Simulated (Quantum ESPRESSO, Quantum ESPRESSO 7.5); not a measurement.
# 1T-PdS2, 1 layer: vacuum convergence

Which setting serves for 1T-PdS2, 1 layer? The runs below step through one kind of setting.

Main program and level: Quantum ESPRESSO 7.5; plane-wave DFT, PBE, GBRV ultrasoft pseudopotentials.

## Step 1: Starting point

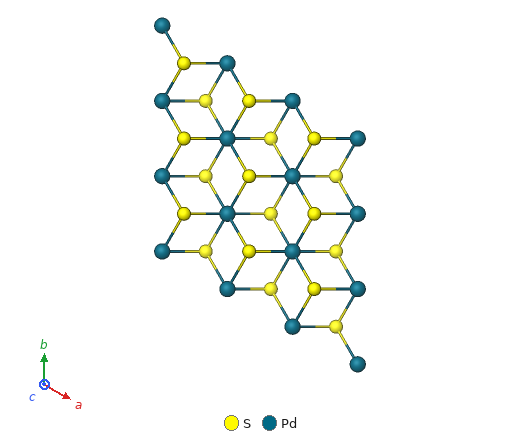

The starting structure, seen from above (sulfur yellow, palladium blue). 3×3×1 cells are drawn. Some periodic images of atoms are drawn too.

The cell holds 3 atoms: 2 S and 1 Pd. Cell: a = 3.550 Å, b = 3.550 Å, c = 26.178 Å, α = 90.0°, β = 90.0°, γ = 120.0°. It derives from PdS2. Vacuum lies along c.

## Step 2: SCF with pw.x: 24 Å of vacuum

The first run is the reference of the series.

c0.in

```
&control
  prefix = 'c0'
  outdir = './out'
  pseudo_dir = './pseudo'
  calculation = 'scf'
  tprnfor = .true.
/
&system
  ibrav = 0
  nat = 3
  ntyp = 2
  ecutwfc = 40
  ecutrho = 200
  occupations = 'smearing'
  smearing = 'fd'
  degauss = 0.004
/
&electrons
  conv_thr = 1e-07
  mixing_beta = 0.4
  electron_maxstep = 120
  mixing_mode = 'local-TF'
/
ATOMIC_SPECIES
  S   32.0600  s_pbe_v1.4.uspp.F.UPF
  Pd  106.4200  pd_pbe_v1.4.uspp.F.UPF
CELL_PARAMETERS angstrom
  3.55000000000000 0.00000000000000 0.00000000000000
  -1.77500000000000 3.07439018343476 0.00000000000000
  0.00000000000000 0.00000000000000 26.17826322253916
ATOMIC_POSITIONS crystal
  S   0.666666666667 0.333333333333 0.458395574144
  Pd  0.000000000000 0.000000000000 0.500000000000
  S   0.333333333333 0.666666666667 0.541604425856
K_POINTS automatic
  12 12 1 0 0 0
```

Started as:

```bash
OMP_NUM_THREADS=1 mpirun -n 4 pw.x -nk 4 -in c0.in > c0.out
```

The program printed:

```text
Program PWSCF v.7.5 starts
[citation notice left out]

     Parallel version (MPI & OpenMP), running on       4 processor cores
     Number of MPI processes:                 4
     Threads/MPI process:                     1

     MPI processes distributed on     1 nodes
[...]
Current dimensions of program PWSCF are:
     Max number of different atomic species (ntypx) = 10
     Max number of k-points (npk) =  40000
     Max angular momentum in pseudopotentials (lmaxx) =  4
     Message from routine setup:
     using ibrav=0 with symmetry is DISCOURAGED, use correct ibrav instead

     K-points division:     npool     =       4
     Subspace diagonalization in iterative solution of the eigenvalue problem:
     a serial algorithm will be used

     G-vector sticks info
     --------------------
     sticks:   dense  smooth     PW     G-vecs:    dense   smooth      PW
     Sum         613     499    151                91867    66097   11011

     Using Slab Decomposition

     bravais-lattice index     =            0
     lattice parameter (alat)  =       6.7085  a.u.
     unit-cell volume          =    1928.0788 (a.u.)^3
     number of atoms/cell      =            3
     number of atomic types    =            2
     number of electrons       =        28.00
     number of Kohn-Sham states=           18
     kinetic-energy cutoff     =      40.0000  Ry
     charge density cutoff     =     200.0000  Ry
     scf convergence threshold =      1.0E-07
     mixing beta               =       0.4000
     number of iterations used =            8  local-TF  mixing
     Exchange-correlation=  SLA  PW   PBX  PBC
                           (   1   4   3   4   0   0   0)

     celldm(1)=   6.708528  celldm(2)=   0.000000  celldm(3)=   0.000000
     celldm(4)=   0.000000  celldm(5)=   0.000000  celldm(6)=   0.000000

     crystal axes: (cart. coord. in units of alat)
               a(1) = (   1.000000   0.000000   0.000000 )
               a(2) = (  -0.500000   0.866025   0.000000 )
               a(3) = (   0.000000   0.000000   7.374159 )

     reciprocal axes: (cart. coord. in units 2 pi/alat)
               b(1) = (  1.000000  0.577350 -0.000000 )
               b(2) = (  0.000000  1.154701  0.000000 )
               b(3) = (  0.000000 -0.000000  0.135609 )

     PseudoPot. # 1 for S  read from file:
     ./pseudo/s_pbe_v1.4.uspp.F.UPF
     Pseudo is Ultrasoft + core correction, Zval =  6.0
     Generated by new atomic code, or converted to UPF format
     Using radial grid of  907 points,  6 beta functions with:
                l(1) =   0
                l(2) =   0
                l(3) =   1
                l(4) =   1
                l(5) =   2
                l(6) =   2
     Q(r) pseudized with  8 coefficients,  rinner =    1.300   1.300   1.300
                                                       1.300   1.300

     PseudoPot. # 2 for Pd read from file:
     ./pseudo/pd_pbe_v1.4.uspp.F.UPF
     Pseudo is Ultrasoft + core correction, Zval = 16.0
     Generated by new atomic code, or converted to UPF format
     Using radial grid of  887 points,  6 beta functions with:
                l(1) =   0
                l(2) =   0
                l(3) =   1
                l(4) =   1
                l(5) =   2
                l(6) =   2
     Q(r) pseudized with  8 coefficients,  rinner =    1.130   1.130   1.130
                                                       1.130   1.130

     atomic species   valence    mass     pseudopotential
     S                 6.00    32.06000     S ( 1.00)
     Pd               16.00   106.42000     Pd( 1.00)

     12 Sym. Ops., with inversion, found

   Cartesian axes

     site n.     atom                  positions (alat units)
         1        S      tau(   1) = (   0.5000000   0.2886751   3.3802817  )
         2        Pd     tau(   2) = (   0.0000000   0.0000000   3.6870793  )
         3        S      tau(   3) = (  -0.0000000   0.5773503   3.9938770  )

     number of k points=    19  Fermi-Dirac smearing, width (Ry)=  0.0040
                       cart. coord. in units 2pi/alat
        k(    1) = (   0.0000000   0.0000000   0.0000000), wk =   0.0138889
        k(    2) = (   0.0000000   0.0962250   0.0000000), wk =   0.0833333
        k(    3) = (   0.0000000   0.1924501   0.0000000), wk =   0.0833333
        k(    4) = (   0.0000000   0.2886751   0.0000000), wk =   0.0833333
        k(    5) = (   0.0000000   0.3849002   0.0000000), wk =   0.0833333
        k(    6) = (   0.0000000   0.4811252   0.0000000), wk =   0.0833333
        k(    7) = (   0.0000000  -0.5773503   0.0000000), wk =   0.0416667
        k(    8) = (   0.0833333   0.1443376   0.0000000), wk =   0.0833333
        k(    9) = (   0.0833333   0.2405626   0.0000000), wk =   0.1666667
        k(   10) = (   0.0833333   0.3367877   0.0000000), wk =   0.1666667
[...]
k(   19) = (   0.3333333   0.5773503   0.0000000), wk =   0.0277778

     Dense  grid:    91867 G-vectors     FFT dimensions: (  32,  32, 225)

     Smooth grid:    66097 G-vectors     FFT dimensions: (  27,  27, 200)

     Estimated max dynamical RAM per process >     146.55 MB

     Estimated total dynamical RAM >     518.91 MB

     Initial potential from superposition of free atoms

     starting charge      27.4999, renormalised to      28.0000

     negative rho (up, down):  8.222E-02 0.000E+00
     Starting wfcs are   20 randomized atomic wfcs

     total cpu time spent up to now is        2.5 secs

     per-process dynamical memory:    70.7 Mb

     Self-consistent Calculation

     iteration #  1     ecut=    40.00 Ry     beta= 0.40
     Davidson diagonalization with overlap
     ethr =  1.00E-02,  avg # of iterations =  5.9

     negative rho (up, down):  8.044E-02 0.000E+00

     total cpu time spent up to now is        5.1 secs

     total energy              =    -246.83363708 Ry
     estimated scf accuracy    <       3.44333561 Ry

     iteration #  2     ecut=    40.00 Ry     beta= 0.40
[...]
negative rho (up, down):  9.082E-02 0.000E+00

[...]
total energy              =    -246.76449826 Ry
     estimated scf accuracy    <       0.69258243 Ry

     iteration #  3     ecut=    40.00 Ry     beta= 0.40
[...]
negative rho (up, down):  9.954E-02 0.000E+00

[...]
total energy              =    -246.90059625 Ry
     estimated scf accuracy    <       0.03786630 Ry

     iteration #  4     ecut=    40.00 Ry     beta= 0.40
[...]
negative rho (up, down):  1.068E-01 0.000E+00

[...]
total energy              =    -246.91229794 Ry
     estimated scf accuracy    <       0.02453333 Ry

     iteration #  5     ecut=    40.00 Ry     beta= 0.40
[...]
negative rho (up, down):  1.064E-01 0.000E+00

[...]
total energy              =    -246.91160695 Ry
     estimated scf accuracy    <       0.00551865 Ry

     iteration #  6     ecut=    40.00 Ry     beta= 0.40
[...]
negative rho (up, down):  1.006E-01 0.000E+00

[...]
total energy              =    -246.91223713 Ry
     estimated scf accuracy    <       0.00118620 Ry

     iteration #  7     ecut=    40.00 Ry     beta= 0.40
[...]
negative rho (up, down):  9.896E-02 0.000E+00

[...]
total energy              =    -246.91240827 Ry
     estimated scf accuracy    <       0.00060658 Ry

     iteration #  8     ecut=    40.00 Ry     beta= 0.40
[...]
negative rho (up, down):  9.544E-02 0.000E+00

[...]
total energy              =    -246.91183782 Ry
     estimated scf accuracy    <       0.00100552 Ry

     iteration #  9     ecut=    40.00 Ry     beta= 0.40
[...]
negative rho (up, down):  9.121E-02 0.000E+00

[...]
total energy              =    -246.91201171 Ry
     estimated scf accuracy    <       0.00028576 Ry

     iteration # 10     ecut=    40.00 Ry     beta= 0.40
[...]
negative rho (up, down):  8.834E-02 0.000E+00

[...]
total energy              =    -246.91179981 Ry
     estimated scf accuracy    <       0.00033985 Ry

     iteration # 11     ecut=    40.00 Ry     beta= 0.40
[...]
c_bands:  1 eigenvalues not converged
[...]
negative rho (up, down):  8.622E-02 0.000E+00

[...]
total energy              =    -246.91185749 Ry
     estimated scf accuracy    <       0.00001935 Ry

     iteration # 12     ecut=    40.00 Ry     beta= 0.40
[...]
negative rho (up, down):  8.605E-02 0.000E+00

[...]
total energy              =    -246.91185981 Ry
     estimated scf accuracy    <       0.00000401 Ry

     iteration # 13     ecut=    40.00 Ry     beta= 0.40
[...]
negative rho (up, down):  8.577E-02 0.000E+00

[...]
total energy              =    -246.91185830 Ry
     estimated scf accuracy    <       0.00000334 Ry

     iteration # 14     ecut=    40.00 Ry     beta= 0.40
[...]
negative rho (up, down):  8.576E-02 0.000E+00

[...]
total energy              =    -246.91185836 Ry
     estimated scf accuracy    <       0.00000080 Ry

     iteration # 15     ecut=    40.00 Ry     beta= 0.40
[...]
negative rho (up, down):  8.575E-02 0.000E+00

[...]
End of self-consistent calculation

          k = 0.0000 0.0000 0.0000 (  8271 PWs)   bands (ev):

   -54.5444 -54.5444 -54.2993 -17.6459 -14.9626  -9.4613  -9.4613  -8.5381
    -6.7551  -6.7551  -4.0357  -3.8546  -3.5887  -3.5887  -0.5380  -0.5380
     2.2390   2.2841

          k = 0.0000 0.0962 0.0000 (  8239 PWs)   bands (ev):

   -54.5457 -54.5447 -54.2991 -17.5622 -14.9987  -9.4251  -9.4029  -8.4700
    -6.8467  -6.8066  -4.3358  -3.7088  -3.6133  -3.5738  -0.9213  -0.6385
     2.3793   2.4439

          k = 0.0000 0.1925 0.0000 (  8238 PWs)   bands (ev):

   -54.5495 -54.5456 -54.2987 -17.3210 -15.0979  -9.3154  -9.2398  -8.2823
    -7.1198  -6.9205  -4.8880  -3.7618  -3.7415  -3.3352  -1.6838  -0.8072
     2.7291   2.7943

          k = 0.0000 0.2887 0.0000 (  8228 PWs)   bands (ev):

   -54.5546 -54.5469 -54.2980 -16.9537 -15.2378  -9.1638  -9.0133  -8.0781
    -7.4635  -7.0000  -5.3219  -4.1807  -4.1419  -3.2033  -2.0773  -0.8542
     3.0013   3.3210

          k = 0.0000 0.3849 0.0000 (  8248 PWs)   bands (ev):

   -54.5597 -54.5482 -54.2974 -16.5190 -15.3938  -9.1860  -8.7996  -8.0604
    -7.3896  -6.9315  -5.5413  -4.8732  -4.7198  -3.6431  -1.7175  -0.7761
     2.9133   3.9720

          k = 0.0000 0.4811 0.0000 (  8242 PWs)   bands (ev):

   -54.5634 -54.5491 -54.2969 -16.1053 -15.5581  -9.5076  -8.6715  -7.7542
    -7.1657  -6.6468  -5.8832  -5.3636  -5.2451  -4.1666  -1.3026  -0.6773
     2.9289   4.0808

[...]
the Fermi energy is    -2.5839 ev

!    total energy              =    -246.91185845 Ry
     estimated scf accuracy    <          7.2E-09 Ry
     smearing contrib. (-TS)   =      -0.00000073 Ry
     internal energy E=F+TS    =    -246.91185772 Ry

     The total energy is F=E-TS. E is the sum of the following terms:
     one-electron contribution =   -1710.28937032 Ry
     hartree contribution      =     857.38499110 Ry
     xc contribution           =     -48.24948760 Ry
     ewald contribution        =     654.24200909 Ry

     convergence has been achieved in  15 iterations

     negative rho (up, down):  8.575E-02 0.000E+00

     Forces acting on atoms (cartesian axes, Ry/au):

     atom    1 type  1   force =    -0.00000000   -0.00000000   -0.07260622
     atom    2 type  2   force =     0.00000000    0.00000000    0.00000000
     atom    3 type  1   force =    -0.00000000   -0.00000000    0.07260622

     Total force =     0.102681     Total SCF correction =     0.000082

[...]
=------------------------------------------------------------------------------=
   JOB DONE.
=------------------------------------------------------------------------------=
```

The job ended after 41 s (4 MPI ranks of Intel Xeon Platinum 8259CL at 2.50GHz (Skylake/Cascade Lake), shared host; peak memory 0.71 GiB; 2.7 min of CPU time).

Read from the output:

```
free energy                          : -3359.4070 eV
Fermi energy                         : -2.584 eV
valence top, on the run's zero       : -3.153 eV
conduction bottom, on the run's zero : -2.077 eV
gap by band count                    : 1.075 eV
```

The program's own clock; routines nest. Time by routine:

```csv
routine,wall time (s),calls
PWSCF,40.72,1
electrons,37.7,1
c_bands,19.3,15
cegterg,16.73,75
h_psi,14.03,619
fftw,12.62,9022
vloc_psi,12.34,619
mix_rho,7.54,15
sum_band,6.33,15
ffts,3.84,1753
newd,3.24,16
init_run,2.29,1
v_of_rho,1.37,16
calbec,1.14,714
```

The run needed 15 iterations to bring the estimated error under 1e-07 Ry; the largest force on any atom, held or free, is 1.87 eV/Å, so this geometry is far from relaxed and its levels are not those of the real material.

## Step 3: Electrostatic potential

The vacuum level is read from the electrostatic potential (plot_num = 11), averaged over planes.

c0.pot.in

```
&inputpp
  prefix = 'c0'
  outdir = './out'
  filplot = 'c0.pot.dat'
  plot_num = 11
/
```

Started as:

```bash
OMP_NUM_THREADS=1 mpirun -n 4 pp.x -in c0.pot.in > c0.pot.out
```

The program printed:

```text
[banner, memory and clock lines left out]
Program POST-PROC v.7.5 starts

          URL

     ./out/c0.save/

     IMPORTANT: XC functional enforced from input :
     Exchange-correlation= PBE
                           (   1   4   3   4   0   0   0)
     Any further DFT definition will be discarded
     Please, verify this is what you really want

     negative rho (up, down):  8.575E-02 0.000E+00

     Calling punch_plot, plot_num =  11
     Writing data to file  c0.pot.dat
     Message from routine chdens:
     namelist plot not found or invalid, exiting
```

Run time: 1.6 s. Hardware: 4 MPI ranks; peak memory 0.11 GiB; 5.4 s of CPU time.

Numbers from this step:

| Property | Result |
| --- | --- |
| potential in the middle of the vacuum, over the valence top | 6.073 eV |

Electrostatic potential energy of an electron; zero at the highest filled level of the SCF mesh. Potential energy, planar mean against z:

```csv
z (Å),"potential energy, planar mean (eV)"
0,6.07
2,6.07
4,6.07
6,6.07
8,6.07
10,5.98
12,-10.9
14,-11.2
16,5.91
18,6.07
20,6.07
22,6.07
24,6.07
26,6.07
```

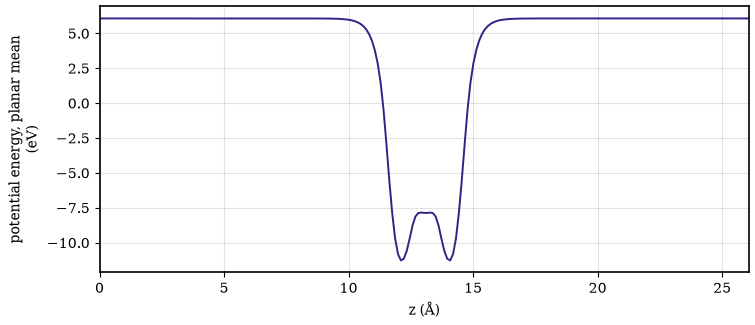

Potential energy, planar mean against z.

Inside the slab this potential holds the local part of the pseudopotentials, which can be repulsive at the nuclei; only its value in the vacuum has a meaning of its own.

## Step 4: Ground state: 18 Å of vacuum

c2.in, as its differences from the input of step 2:

```diff
@@ -1,3 +1,3 @@
 &control
-  prefix = 'c0'
+  prefix = 'c2'
   outdir = './out'
@@ -29,7 +29,7 @@
   -1.77500000000000 3.07439018343476 0.00000000000000
-  0.00000000000000 0.00000000000000 26.17826322253916
+  0.00000000000000 0.00000000000000 20.17826322253916
 ATOMIC_POSITIONS crystal
-  S   0.666666666667 0.333333333333 0.458395574144
+  S   0.666666666667 0.333333333333 0.446024511661
   Pd  0.000000000000 0.000000000000 0.500000000000
-  S   0.333333333333 0.666666666667 0.541604425856
+  S   0.333333333333 0.666666666667 0.553975488339
 K_POINTS automatic
```

Started as:

```bash
OMP_NUM_THREADS=1 mpirun -n 4 pw.x -nk 4 -in c2.in > c2.out
```

The program printed:

```text
[banner, memory and clock lines left out]
Program PWSCF v.7.5 starts
[...]
Message from routine setup:
[...]
number of electrons       =        28.00
     number of Kohn-Sham states=           18
     kinetic-energy cutoff     =      40.0000  Ry
     charge density cutoff     =     200.0000  Ry
[...]
number of k points=    19  Fermi-Dirac smearing, width (Ry)=  0.0040
[...]
Dense  grid:    70743 G-vectors     FFT dimensions: (  32,  32, 180)
[...]
negative rho (up, down):  8.080E-02 0.000E+00
     Starting wfcs are   20 randomized atomic wfcs
[...]
negative rho (up, down):  7.901E-02 0.000E+00
[...]
estimated scf accuracy    <       3.45009160 Ry
[...]
negative rho (up, down):  8.998E-02 0.000E+00
[...]
estimated scf accuracy    <       0.69625939 Ry
[...]
negative rho (up, down):  9.952E-02 0.000E+00
[...]
estimated scf accuracy    <       0.03736391 Ry
[...]
negative rho (up, down):  1.072E-01 0.000E+00
[...]
estimated scf accuracy    <       0.02639661 Ry
[...]
negative rho (up, down):  1.066E-01 0.000E+00
[...]
estimated scf accuracy    <       0.00568267 Ry
[...]
negative rho (up, down):  1.000E-01 0.000E+00
[...]
estimated scf accuracy    <       0.00119498 Ry
[...]
negative rho (up, down):  9.785E-02 0.000E+00
[...]
estimated scf accuracy    <       0.00052152 Ry
[...]
negative rho (up, down):  9.263E-02 0.000E+00
[...]
estimated scf accuracy    <       0.00087559 Ry
[...]
negative rho (up, down):  8.759E-02 0.000E+00
[...]
estimated scf accuracy    <       0.00015465 Ry
[...]
negative rho (up, down):  8.594E-02 0.000E+00
[...]
estimated scf accuracy    <       0.00021659 Ry
[...]
negative rho (up, down):  8.545E-02 0.000E+00
[...]
estimated scf accuracy    <       0.00000865 Ry
[...]
negative rho (up, down):  8.547E-02 0.000E+00
[...]
estimated scf accuracy    <       0.00000080 Ry
[...]
negative rho (up, down):  8.547E-02 0.000E+00
[...]
estimated scf accuracy    <       0.00000031 Ry
[...]
negative rho (up, down):  8.546E-02 0.000E+00
[...]
the Fermi energy is    -1.7154 ev
!    total energy              =    -246.91186361 Ry
     estimated scf accuracy    <       0.00000003 Ry
     smearing contrib. (-TS)   =      -0.00000073 Ry
     internal energy E=F+TS    =    -246.91186288 Ry
[...]
one-electron contribution =   -1239.90693686 Ry
     hartree contribution      =     623.08549186 Ry
     xc contribution           =     -48.24931798 Ry
     ewald contribution        =     418.15890009 Ry
     convergence has been achieved in  14 iterations
     negative rho (up, down):  8.546E-02 0.000E+00
[...]
Total force =     0.102795     Total SCF correction =     0.000298
[...]
```

The job ended after 31 s (4 MPI ranks; peak memory 0.6 GiB).

This step gave:

- Fermi energy: -1.715 eV
- valence top, on the run's zero: -2.284 eV
- conduction bottom, on the run's zero: -1.209 eV
- gap by band count: 1.076 eV

The program's own clock; routines nest. Time by routine:

```csv
routine,wall time (s),calls
PWSCF,30.17,1
electrons,26.92,1
c_bands,13.85,14
cegterg,11.79,70
h_psi,10.27,492
fftw,9.51,8158
vloc_psi,9.18,492
mix_rho,5.06,14
sum_band,4.71,14
ffts,3.01,1592
init_run,2.68,1
newd,2.36,15
fft,1.12,204
hinit0,1.1,1
```

## Step 5: Potential by pp.x

c2.pot.in

```
&inputpp
  prefix = 'c2'
  outdir = './out'
  filplot = 'c2.pot.dat'
  plot_num = 11
/
```

Started as:

```bash
OMP_NUM_THREADS=1 mpirun -n 4 pp.x -in c2.pot.in > c2.pot.out
```

It took 1.6 s on 4 MPI ranks; peak memory 0.11 GiB; 5.8 s of CPU time.

Counted from each run's own zero (the valence top), the vacuum level differs from the first run's by +0 meV.

[end of part 1 of 2]

[Logs are printed without paths, hosts, clocks, repeated set-up lines and the standing remarks that a program may print on its own settings, such as how far it seeks lower states.]

[Hosts, paths, dates, database ids (printed as entryN), source tags and the programs' standing remarks are cut or masked in the printed files.]

[Maps of the electrostatic potential energy from the unnamed code leave out the sawtooth potential of an applied field or a dipole correction, so their vacuum need not be flat; planar profiles and work functions include it.]
